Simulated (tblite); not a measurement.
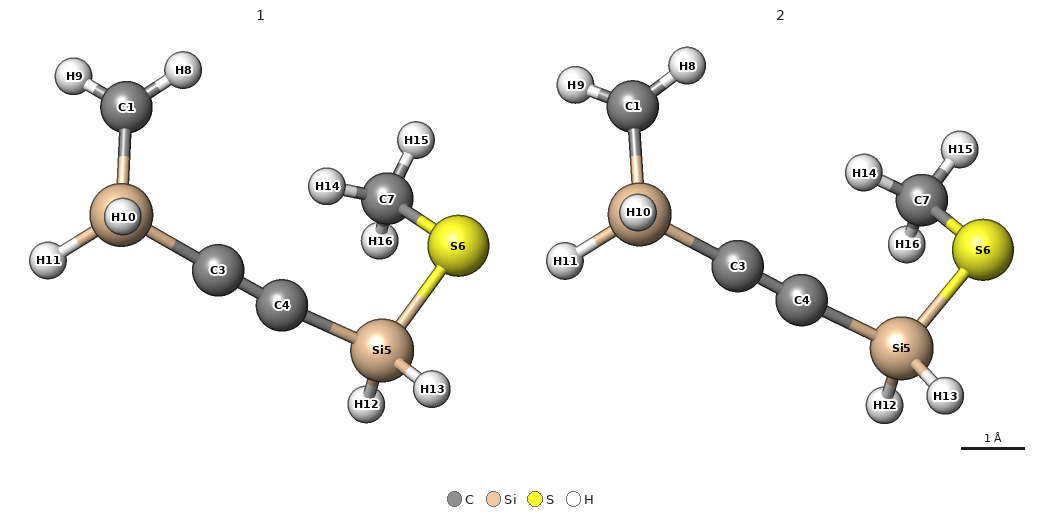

Two geometries of C4H9SSi2 (multiplicity 2), drawn at one scale. One is the start of a relaxation, the other its converged end. A ball-and-stick model, seen at a tilt.

Level of theory: tblite, GFN2-xTB geometry optimisation, gas phase. 

Q: Which geometry has the lower energy?

A: Structure 1 is the relaxed one. The energy falls by 12.6 kJ/mol in 92 geometry steps. An H atom moves most after the best rigid fit: 0.48 Å. Largest moves by element: H 0.48 Å, C 0.27 Å, S 0.11 Å, Si 0.06 Å. Near-neighbour distances that change, for instance: H–Si 1.487 → 1.453 Å, C–Si 1.821 → 1.845 Å, C–Si 1.867 → 1.846 Å, C–S 1.802 → 1.819 Å. Among the angles between lasting bonds that change: H–C–H 121.6° → 114.7°, H–Si–H 109.8° → 114.9°, S–Si–H 108.9° → 103.9°.

Timing: the GFN2-xTB geometry optimisation behind this (16 atoms in its input) took 0.75 s of wall time on one thread of Arm Neoverse V1, with a peak memory of 0.18 GiB. The host was shared with other jobs, which can slow a run.
